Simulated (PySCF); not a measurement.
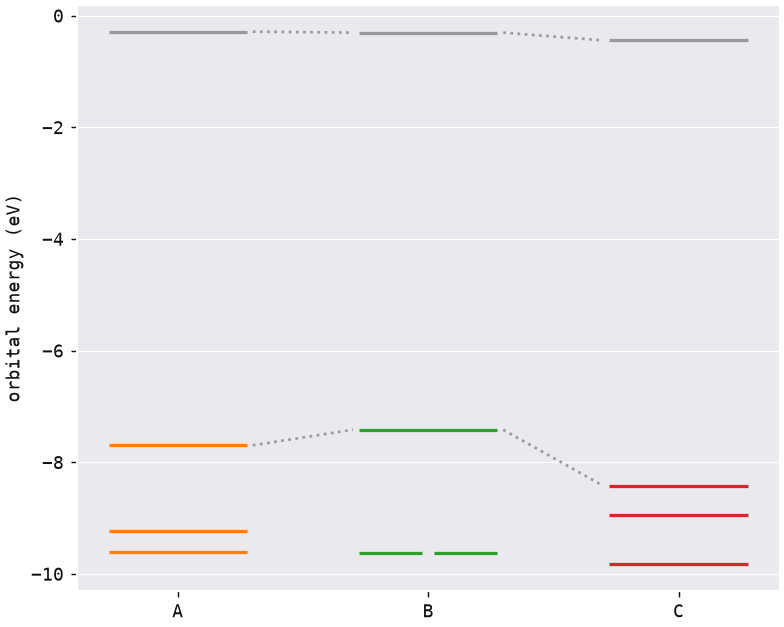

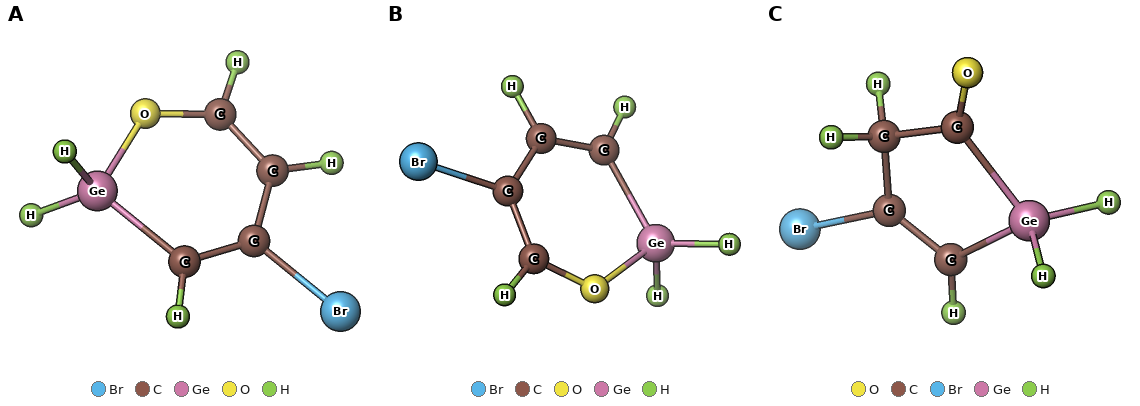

Related molecules: A is C₄H₅BrGeO, SMILES BrC1=[CH][GeH2][O]C=C1, singlet; B is C₄H₅BrGeO, SMILES BrC1=C[O][GeH2][CH]=C1, singlet; C is C₄H₅BrGeO, SMILES O=[C]1CC(Br)=[CH][GeH2]1, singlet. Frontier orbital energies, CAM-B3LYP/def2-SVPD with PySCF, at a GFN2-xTB geometry (no frequency check); drawn are at most three filled levels and, in grey, the LUMO with any level within 0.03 eV of it; dotted lines join the HOMOs and the LUMOs.

Q: What does the change do to the frontier levels?

A: From A to B the HOMO rises by 0.28 eV and the LUMO hardly moves, so the separation goes from 7.41 to 7.11 eV. From A to C the HOMO falls by 0.73 eV and the LUMO falls by 0.16 eV, so the separation goes from 7.41 to 7.98 eV.

Limits of at least one run: spin-orbit coupling is left out, and with Br it can shift these levels and split any degenerate set; the tight-binding geometry is rougher than a DFT one and adds to the error.

Cost: 3 timed runs behind this (TDDFT CAM-B3LYP/def2-SVPD; inputs of 12 atoms) needed 1.9 to 2 min of wall time each, on one thread of Arm Neoverse N1. The hosts were shared, so the times are rough.
